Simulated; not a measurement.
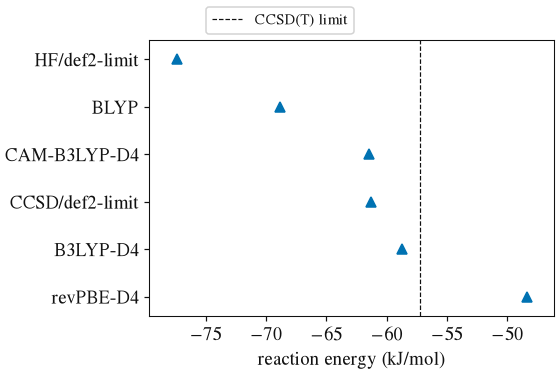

Electronic reaction energy of C₅H₆Se (Cc1ccc[se]1) + H₂ ([H][H]) → C₄H₄Se (c1cc[se]c1) + CH₄ (C) (SMILES in brackets) at several levels (functionals in def2-TZVPP unless a basis is named), isolated molecules at PBE0-D4 triple-zeta geometries, minima by their frequencies, no zero-point or thermal terms. The line is frozen-core CCSD(T) at the basis limit (MP2 extrapolated from triple and quadruple zeta, plus CCSD(T) less MP2 in a smaller set). No dispersion term is added to BLYP.

What range do the values span, the line included?

Answer. From −77.4 kJ/mol (HF/def2-limit) to −48.4 kJ/mol (revPBE-D4).

Give the values.

Answer.
```
          level  kJ/mol  less CCSD(T) limit
  HF/def2-limit   −77.4               −20.1
           BLYP   −68.8               −11.6
   CAM-B3LYP-D4   −61.4                −4.2
CCSD/def2-limit   −61.3                −4.1
       B3LYP-D4   −58.7                −1.5
      revPBE-D4   −48.4                 8.9
  CCSD(T) limit   −57.3                 0.0
```

Known limits of this run: no scalar relativity up to krypton; outer-core shells are correlated without core-valence functions, which makes the correlated values less sure.
